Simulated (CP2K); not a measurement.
# Near-edge X-ray absorption of vinylacetonitrile by TDDFT, part 2 of 3

Where do the core excitations of vinylacetonitrile lie (C K edge), and which settings decide that?

CP2K 2026.2; core excitations of vinylacetonitrile by linear-response TDDFT with core-valence separation.

So far. Step 2 (Relaxing the start structure): The optimisation converged. Bond lengths (Å): C1–C2 1.334, C2–C3 1.513, C3–C4 1.464, C4–N5 1.164, C–H 1.090 to 1.103.

## Step 4: GW2X correction, C K edge

Level of this step: core excitations by linear-response TDDFT with core-valence separation, all-electron GAPW, PBEh(45%), GW2X correction of the core level (CP2K).

Changed: GW2X switched on. The orbitals of the earlier run with this functional and basis are copied in, so most of the SCF is skipped.

The input, run.inp:

```
&GLOBAL
  PROJECT mol
  RUN_TYPE ENERGY
  PRINT_LEVEL LOW
  PREFERRED_DIAG_LIBRARY SCALAPACK
&END GLOBAL
&FORCE_EVAL
  &DFT
    BASIS_SET_FILE_NAME EMSL_BASIS_SETS
    POTENTIAL_FILE_NAME POTENTIAL
    AUTO_BASIS RI_XAS MEDIUM
    CHARGE 0
    &MGRID
      CUTOFF 300
      REL_CUTOFF 50
      NGRIDS 5
    &END MGRID
    &QS
      METHOD GAPW
    &END QS
    &POISSON
      PERIODIC NONE
      PSOLVER WAVELET
    &END POISSON
    &SCF
      SCF_GUESS RESTART
      EPS_SCF 1.0E-07
      MAX_SCF 60
    &END SCF
    &XC
      &XC_FUNCTIONAL
        &HYB_GGA_XC_PBEH
          _BETA 0.45
        &END HYB_GGA_XC_PBEH
      &END XC_FUNCTIONAL
      &HF
        FRACTION 0.45
        &MEMORY
          MAX_MEMORY 4800
        &END MEMORY
      &END HF
    &END XC
    &XAS_TDP
      &DONOR_STATES
        DEFINE_EXCITED BY_INDEX
        ATOM_LIST 1 2 3 4
        STATE_TYPES 1s 1s 1s 1s
        N_SEARCH 5
        LOCALIZE
      &END DONOR_STATES
      TAMM_DANCOFF T
      N_EXCITED 30
      GRID C 150 200
      &KERNEL
        RI_REGION 3
        &XC_FUNCTIONAL
          &HYB_GGA_XC_PBEH
            _BETA 0.45
          &END HYB_GGA_XC_PBEH
        &END XC_FUNCTIONAL
        &EXACT_EXCHANGE
          FRACTION 0.45
        &END EXACT_EXCHANGE
      &END KERNEL
      &GW2X
      &END GW2X
    &END XAS_TDP
    &LOCALIZE
    &END LOCALIZE
  &END DFT
  &SUBSYS
    &CELL
      ABC 13 13 13
      PERIODIC NONE
    &END CELL
    &TOPOLOGY
      &CENTER_COORDINATES
      &END CENTER_COORDINATES
    &END TOPOLOGY
    &COORD
      C    -1.480406   -0.817722   -0.042727
      C    -0.371817   -0.271181   -0.545114
      C     0.871479    0.022144    0.266015
      C     1.237566    1.439144    0.223940
      N     1.513167    2.569155    0.172911
      H    -2.343921   -1.018615   -0.676349
      H    -1.566824   -1.082402    1.012753
      H    -0.319433   -0.006518   -1.603361
      H     1.727888   -0.554616   -0.122845
      H     0.732301   -0.279389    1.314778
    &END COORD
    &KIND C
      BASIS_SET aug-cc-pVDZ
      POTENTIAL ALL
    &END KIND
    &KIND N
      BASIS_SET aug-cc-pVDZ
      POTENTIAL ALL
    &END KIND
    &KIND H
      BASIS_SET aug-cc-pVDZ
      POTENTIAL ALL
    &END KIND
  &END SUBSYS
&END FORCE_EVAL
```

On the command line:

```console
$ OMP_NUM_THREADS=2 cp2k.psmp -i run.inp -o run.out
```

Numbers of over 12 decimals in the logs are rounded to 6 here.

The log of the run:

```text
 [... SCF ...]
 Total energy:                                              -209.927285
 [...]
  # Start of calculations for donor state of type 1s for atom   2 of kind C
    The following localized MO(s) have been associated with the donor state(s)
    based on the overlap with the components of a minimal STO basis:
                                             Spin   MO index     overlap(sum)
                                                1          4          0.98741
    The next best overlap for spin 1 is 0.00000 for MO with index    1
    Mulliken population analysis retricted to the associated MO(s) yields:
                                                  Spin  MO index     charge
                                                     1         4      0.987
    - GW2X correction for donor MO with spin  1 and MO index    4:
                             iteration                convergence (eV)
                                     1                       11.250515
                                     2                        1.917936
                                     3                        0.022911
                                     4                        0.000003
      Final GW2X shift for this donor MO (eV):   5.911730
    Calculations done:
    First singlet XAS excitation energy (eV):                287.259618
    Ionization potentials for XPS (GW2X):                    292.837404
  # Start of calculations for donor state of type 1s for atom   3 of kind C
    The following localized MO(s) have been associated with the donor state(s)
    based on the overlap with the components of a minimal STO basis:
                                             Spin   MO index     overlap(sum)
                                                1          2          0.98925
    The next best overlap for spin 1 is 0.00000 for MO with index    1
    Mulliken population analysis retricted to the associated MO(s) yields:
                                                  Spin  MO index     charge
                                                     1         2      0.989
    - GW2X correction for donor MO with spin  1 and MO index    2:
                             iteration                convergence (eV)
[...]
Final GW2X shift for this donor MO (eV):   6.211199
    Calculations done:
    First singlet XAS excitation energy (eV):                290.832260
    Ionization potentials for XPS (GW2X):                    293.851619
  # Computing the RI 3-center Exchange integrals for batch    2(/   2) of 2 atoms of kind: C
  # Start of calculations for donor state of type 1s for atom   1 of kind C
    The following localized MO(s) have been associated with the donor state(s)
    based on the overlap with the components of a minimal STO basis:
                                             Spin   MO index     overlap(sum)
                                                1          5          0.98799
    The next best overlap for spin 1 is 0.00000 for MO with index    1
    Mulliken population analysis retricted to the associated MO(s) yields:
                                                  Spin  MO index     charge
                                                     1         5      0.987
    - GW2X correction for donor MO with spin  1 and MO index    5:
                             iteration                convergence (eV)
[...]
Final GW2X shift for this donor MO (eV):   6.215711
    Calculations done:
    First singlet XAS excitation energy (eV):                287.179372
    Ionization potentials for XPS (GW2X):                    292.683358
  # Start of calculations for donor state of type 1s for atom   4 of kind C
    The following localized MO(s) have been associated with the donor state(s)
    based on the overlap with the components of a minimal STO basis:
                                             Spin   MO index     overlap(sum)
                                                1          3          0.99547
    The next best overlap for spin 1 is 0.00000 for MO with index    1
    Mulliken population analysis retricted to the associated MO(s) yields:
                                                  Spin  MO index     charge
                                                     1         3      0.996
    - GW2X correction for donor MO with spin  1 and MO index    3:
                             iteration                convergence (eV)
[...]
3                        0.012723
                                     4                        0.000001
      Final GW2X shift for this donor MO (eV):   6.613019
    Calculations done:
    First singlet XAS excitation energy (eV):                289.157285
    Ionization potentials for XPS (GW2X):                    293.875764
  !===========================================================================!
  !     End of TDDFPT driven X-rays absorption spectroscopy calculations      !
  !===========================================================================!
 ENERGY| Total FORCE_EVAL ( QS ) energy [hartree]           -208.814972
```

It took 26 s on 2 threads of Arm Neoverse V1, shared host; peak memory 1.6 GiB; 47 s of CPU time.

The closing ENERGY line (-208.815 Ha) differs from the SCF total energy (-209.927 Ha); it is printed after the GW2X step and isn't used here.

Against PBEh(45%) in aug-cc-pVDZ, the leading lines move by +6.22 eV (C1, to 287.18), +5.91 eV (C2, to 287.26), +6.21 eV (C3, to 291.38) and +6.62 eV (C4, to 289.16).

```tsv
atom	GW2X shift (eV)	core ionisation energy (eV)	leading line (eV)	term value (eV)
C1	6.22	292.68	287.18	5.50
C2	5.91	292.84	287.26	5.58
C3	6.21	293.85	291.38	2.47
C4	6.61	293.88	289.16	4.72
```

## Step 5: Another basis, C K edge

Changed: basis from aug-cc-pVDZ to pc-1.

The input, run.inp:

```
&GLOBAL
  PROJECT mol
  RUN_TYPE ENERGY
  PRINT_LEVEL LOW
  PREFERRED_DIAG_LIBRARY SCALAPACK
&END GLOBAL
&FORCE_EVAL
  &DFT
    BASIS_SET_FILE_NAME EMSL_BASIS_SETS
    POTENTIAL_FILE_NAME POTENTIAL
    AUTO_BASIS RI_XAS MEDIUM
    CHARGE 0
    &MGRID
      CUTOFF 300
      REL_CUTOFF 50
      NGRIDS 5
    &END MGRID
    &QS
      METHOD GAPW
    &END QS
    &POISSON
      PERIODIC NONE
      PSOLVER WAVELET
    &END POISSON
    &SCF
      SCF_GUESS ATOMIC
      EPS_SCF 1.0E-07
      MAX_SCF 60
    &END SCF
    &XC
      &XC_FUNCTIONAL
        &HYB_GGA_XC_PBEH
          _BETA 0.45
        &END HYB_GGA_XC_PBEH
      &END XC_FUNCTIONAL
      &HF
        FRACTION 0.45
        &MEMORY
          MAX_MEMORY 4800
        &END MEMORY
      &END HF
    &END XC
    &XAS_TDP
      &DONOR_STATES
        DEFINE_EXCITED BY_INDEX
        ATOM_LIST 1 2 3 4
        STATE_TYPES 1s 1s 1s 1s
        N_SEARCH 5
        LOCALIZE
      &END DONOR_STATES
      TAMM_DANCOFF T
      N_EXCITED 30
      GRID C 150 200
      &KERNEL
        RI_REGION 3
        &XC_FUNCTIONAL
          &HYB_GGA_XC_PBEH
            _BETA 0.45
          &END HYB_GGA_XC_PBEH
        &END XC_FUNCTIONAL
        &EXACT_EXCHANGE
          FRACTION 0.45
        &END EXACT_EXCHANGE
      &END KERNEL
    &END XAS_TDP
    &LOCALIZE
    &END LOCALIZE
  &END DFT
  &SUBSYS
    &CELL
      ABC 13 13 13
      PERIODIC NONE
    &END CELL
    &TOPOLOGY
      &CENTER_COORDINATES
      &END CENTER_COORDINATES
    &END TOPOLOGY
    &COORD
      C    -1.480406   -0.817722   -0.042727
      C    -0.371817   -0.271181   -0.545114
      C     0.871479    0.022144    0.266015
      C     1.237566    1.439144    0.223940
      N     1.513167    2.569155    0.172911
      H    -2.343921   -1.018615   -0.676349
      H    -1.566824   -1.082402    1.012753
      H    -0.319433   -0.006518   -1.603361
      H     1.727888   -0.554616   -0.122845
      H     0.732301   -0.279389    1.314778
    &END COORD
    &KIND C
      BASIS_SET pc-1
      POTENTIAL ALL
    &END KIND
    &KIND N
      BASIS_SET pc-1
      POTENTIAL ALL
    &END KIND
    &KIND H
      BASIS_SET pc-1
      POTENTIAL ALL
    &END KIND
  &END SUBSYS
&END FORCE_EVAL
```

The log of the run:

```text
 [... SCF ...]
 Total energy:                                              -209.857746
 [...]
  # Start of calculations for donor state of type 1s for atom   2 of kind C
    The following localized MO(s) have been associated with the donor state(s)
    based on the overlap with the components of a minimal STO basis:
                                             Spin   MO index     overlap(sum)
                                                1          4          0.99802
[...]
Mulliken population analysis retricted to the associated MO(s) yields:
                                                  Spin  MO index     charge
                                                     1         3      1.000
    Calculations done:
    First singlet XAS excitation energy (eV):                282.217079
  !===========================================================================!
  !     End of TDDFPT driven X-rays absorption spectroscopy calculations      !
  !===========================================================================!
 ENERGY| Total FORCE_EVAL ( QS ) energy [hartree]           -209.857746
```

It took 34 s on 2 threads; peak memory 1.2 GiB; 58 s of CPU time.

Against PBEh(45%) in aug-cc-pVDZ, the leading lines move by -0.34 eV (C1, to 280.62), -0.35 eV (C2, to 281.00), -0.12 eV (C3, to 285.05) and -0.32 eV (C4, to 282.22); the strength of C1's goes from 0.0514 to 0.0545. The next line of C1 over the strength cut lies 4.12 eV higher, against 3.32.

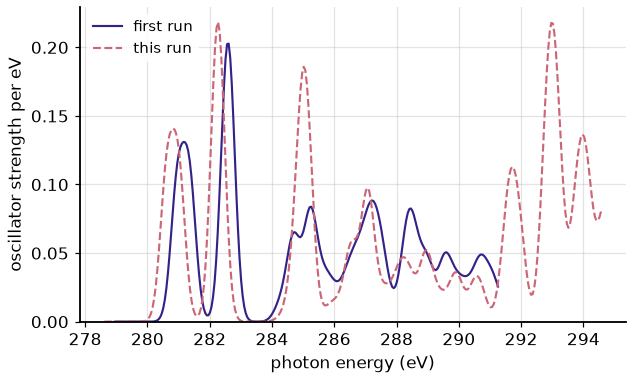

This run beside the first.

## Step 6: Full TDDFT, C K edge

Changed: the Tamm–Dancoff approximation dropped. The orbitals of the earlier run with this functional and basis are copied in, so most of the SCF is skipped.

The input, run.inp:

```
&GLOBAL
  PROJECT mol
  RUN_TYPE ENERGY
  PRINT_LEVEL LOW
  PREFERRED_DIAG_LIBRARY SCALAPACK
&END GLOBAL
&FORCE_EVAL
  &DFT
    BASIS_SET_FILE_NAME EMSL_BASIS_SETS
    POTENTIAL_FILE_NAME POTENTIAL
    AUTO_BASIS RI_XAS MEDIUM
    CHARGE 0
    &MGRID
      CUTOFF 300
      REL_CUTOFF 50
      NGRIDS 5
    &END MGRID
    &QS
      METHOD GAPW
    &END QS
    &POISSON
      PERIODIC NONE
      PSOLVER WAVELET
    &END POISSON
    &SCF
      SCF_GUESS RESTART
      EPS_SCF 1.0E-07
      MAX_SCF 60
    &END SCF
    &XC
      &XC_FUNCTIONAL
        &HYB_GGA_XC_PBEH
          _BETA 0.45
        &END HYB_GGA_XC_PBEH
      &END XC_FUNCTIONAL
      &HF
        FRACTION 0.45
        &MEMORY
          MAX_MEMORY 4800
        &END MEMORY
      &END HF
    &END XC
    &XAS_TDP
      &DONOR_STATES
        DEFINE_EXCITED BY_INDEX
        ATOM_LIST 1 2 3 4
        STATE_TYPES 1s 1s 1s 1s
        N_SEARCH 5
        LOCALIZE
      &END DONOR_STATES
      TAMM_DANCOFF F
      N_EXCITED 30
      GRID C 150 200
      &KERNEL
        RI_REGION 3
        &XC_FUNCTIONAL
          &HYB_GGA_XC_PBEH
            _BETA 0.45
          &END HYB_GGA_XC_PBEH
        &END XC_FUNCTIONAL
        &EXACT_EXCHANGE
          FRACTION 0.45
        &END EXACT_EXCHANGE
      &END KERNEL
    &END XAS_TDP
    &LOCALIZE
    &END LOCALIZE
  &END DFT
  &SUBSYS
    &CELL
      ABC 13 13 13
      PERIODIC NONE
    &END CELL
    &TOPOLOGY
      &CENTER_COORDINATES
      &END CENTER_COORDINATES
    &END TOPOLOGY
    &COORD
      C    -1.480406   -0.817722   -0.042727
      C    -0.371817   -0.271181   -0.545114
      C     0.871479    0.022144    0.266015
      C     1.237566    1.439144    0.223940
      N     1.513167    2.569155    0.172911
      H    -2.343921   -1.018615   -0.676349
      H    -1.566824   -1.082402    1.012753
      H    -0.319433   -0.006518   -1.603361
      H     1.727888   -0.554616   -0.122845
      H     0.732301   -0.279389    1.314778
    &END COORD
    &KIND C
      BASIS_SET aug-cc-pVDZ
      POTENTIAL ALL
    &END KIND
    &KIND N
      BASIS_SET aug-cc-pVDZ
      POTENTIAL ALL
    &END KIND
    &KIND H
      BASIS_SET aug-cc-pVDZ
      POTENTIAL ALL
    &END KIND
  &END SUBSYS
&END FORCE_EVAL
```

The log of the run:

```text
 [... SCF ...]
 Total energy:                                              -209.927285
 [...]
  # Start of calculations for donor state of type 1s for atom   2 of kind C
    The following localized MO(s) have been associated with the donor state(s)
    based on the overlap with the components of a minimal STO basis:
                                             Spin   MO index     overlap(sum)
                                                1          4          0.98741
[...]
Mulliken population analysis retricted to the associated MO(s) yields:
                                                  Spin  MO index     charge
                                                     1         3      0.996
    Calculations done:
    First singlet XAS excitation energy (eV):                282.543103
  !===========================================================================!
  !     End of TDDFPT driven X-rays absorption spectroscopy calculations      !
  !===========================================================================!
 ENERGY| Total FORCE_EVAL ( QS ) energy [hartree]           -209.927285
```

It took 25 s on 2 threads; peak memory 1.6 GiB; 44 s of CPU time.

Against PBEh(45%) in aug-cc-pVDZ, the leading lines stay where they were.

(Continued in part 3 of 3.)

[Banner, clock and machine lines of the logs are left out without a mark of their own.]

[Logs are printed without paths, hosts, clocks, repeated set-up lines and the standing remarks that a program may print on its own settings, such as how far it seeks lower states.]

[Hosts, paths, dates, database ids (printed as entryN), source tags and the programs' standing remarks are cut or masked in the printed files.]
